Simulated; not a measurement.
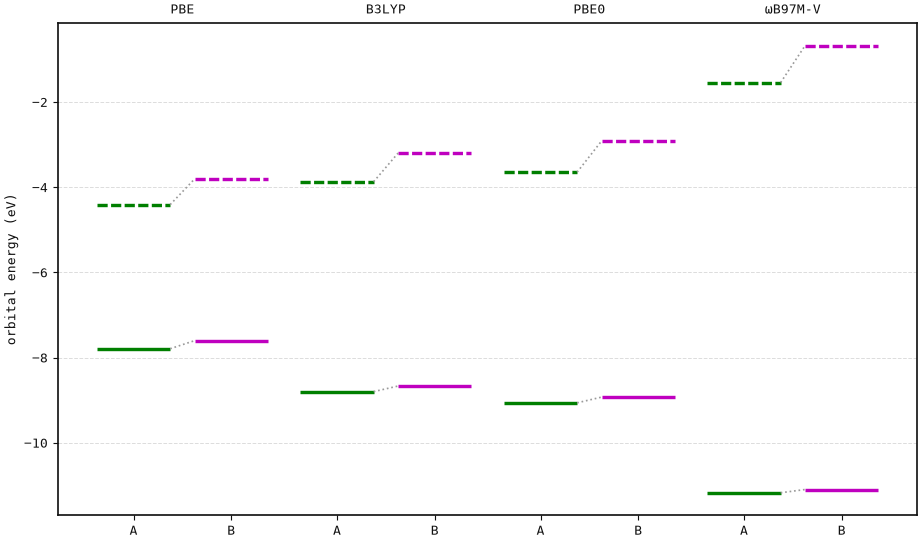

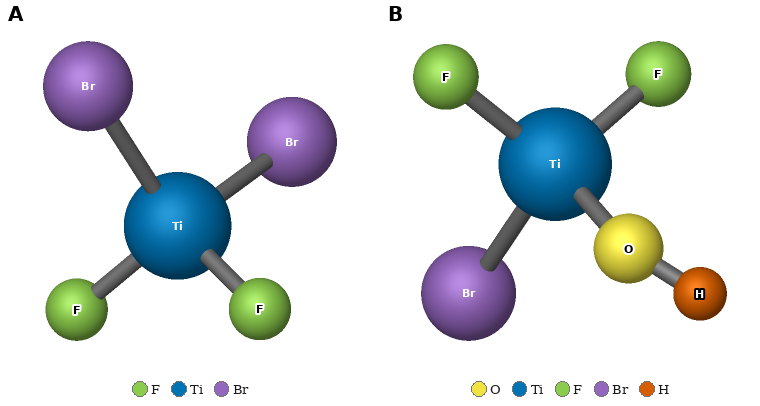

One change: A, TiBr₂F₂ (SMILES [F][Ti]([F])([Br])[Br]), becomes B, TiHOBrF₂ (SMILES [OH][Ti]([F])([F])[Br]). Br on Ti is replaced by OH. HOMO (solid) and LUMO (dashed) computed in def2-TZVPP at PBE0-D4/def2-TZVP geometries, both minima by their frequencies, gas phase.

Question: What does the change do to HOMO and LUMO?

Answer: PBE: the HOMO rises by 0.19 eV, the LUMO rises by 0.60 eV, and the separation goes from 3.38 to 3.80 eV. B3LYP: the HOMO rises by 0.13 eV, the LUMO rises by 0.67 eV, and the separation goes from 4.93 to 5.47 eV. PBE0: the HOMO rises by 0.13 eV, the LUMO rises by 0.73 eV, and the separation goes from 5.42 to 6.01 eV. ωB97M-V: the HOMO rises by 0.08 eV, the LUMO rises by 0.87 eV, and the separation goes from 9.63 to 10.42 eV.

Question: Do the functionals agree on the effect?

Answer: They agree on the direction for both levels; the HOMO shift lies between 0.08 and 0.19 eV and the LUMO shift between 0.60 and 0.87 eV, while the separations themselves differ by up to 6.6 eV between functionals.
